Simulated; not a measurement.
**Lu2ReP: one candidate of a structure search**

Aim: relax a trial structure of Lu2ReP and see where it ends, then test the end with a random kick.

Method: DFT PBE, scalar-relativistic, plane waves, PAW.

### Step 1. The starting structure

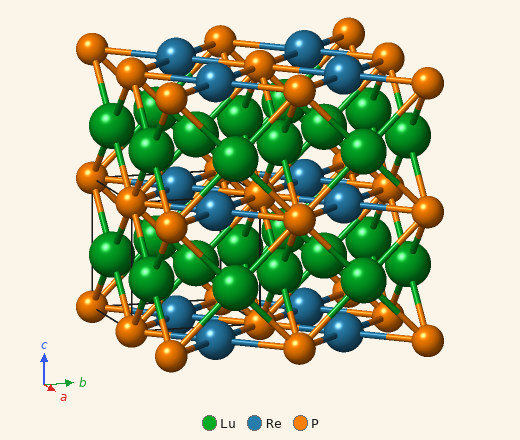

Start, viewed slightly off an axis; lutetium green, rhenium blue, phosphorus orange. 2×2×2 cells are drawn. Atoms on the faces are drawn again on the opposite ones.

Coordinates:

```
CELL_PARAMETERS angstrom
4.11155 0.00000 0.00000
0.00000 4.11155 0.00000
0.00000 0.00000 4.02239
ATOMIC_POSITIONS crystal
Lu 0.00000 0.50000 0.50000
Lu 0.50000 0.00000 0.50000
Re 0.50000 0.50000 0.00000
P 0.00000 0.00000 0.00000
```

Recipe of the guess: species swapped into a database cell of TiAgHg2 (P4/mmm, No. 123), with Re on the Ti sites, P on the Ag sites and Lu on the Hg sites. Lengths come from tabulated atomic sizes and are only a guess.

### Step 2. A first look at the guess

File input.yaml:

```yaml
crystal:
  lattice:
    - [4.11155267, 0.0, 0.0]
    - [0.0, 4.11155267, 0.0]
    - [0.0, 0.0, 4.02238632]
  atoms:
    - { symbol: Lu, position: [0.0, 0.5, 0.5] }
    - { symbol: Lu, position: [0.5, 0.0, 0.5] }
    - { symbol: Re, position: [0.5, 0.5, 0.0] }
    - { symbol: P, position: [0.0, 0.0, 0.0] }
basis:
  ecutwfc: 420
kpoints:
  mp_grid: { grid: [4, 4, 4] }
hamiltonian:
  xc: pbe
scf:
  occupations: { method: gaussian, width: 0.1 }
  lower_state_search: "off"
output:
  forces: true
  stress: true
  eigenvalues: true
```

Launch:

```bash
> dft run input.yaml --threads 1 --pin off --max-ram 2560MiB --backend cpu --events-out ev --progress --plain --runs-dir out
```

What it wrote (excerpt; [...] marks lines left out):

```text
[...]
SCF converged after 8 iterations
Free energy (F): -41088.856993 eV
[...]
E sigma→0 (E₀):  -41088.850285 eV
Entropy (-TS):   -0.013416 eV (-3.354 meV/atom)
Fermi energy:    19.681041 eV
[...]
--- Forces (eV/Å), atoms counted from 1 ---
  atom   1  Lu     0.00000000    -0.00000000     0.00000000
  atom   2  Lu    -0.00000000     0.00000000     0.00000000
  atom   3  Re     0.00000000    -0.00000000     0.00000000
  atom   4  P     -0.00000000    -0.00000000     0.00000000
[...]
--- Stress (GPa, compression-positive) ---
       17.901054       0.000000       0.000000
        0.000000      17.901054       0.000000
        0.000000       0.000000      -0.889614
  P = ⅓ Tr σ = 11.6375 GPa (116.375 kbar)
--- Band table (eV; the first three rows and the last of 18) ---
[...]
```

Wall time 3.7 s (1 thread of Arm Neoverse V2, shared host); peak memory 0.36 GiB.

From the probe: pressure 11.6 GPa, largest force 0.00 eV/Å, gap on this mesh none (metal). A guess like this is first relaxed loosely on the coarse mesh.

(Continued in part 2 of 4.)
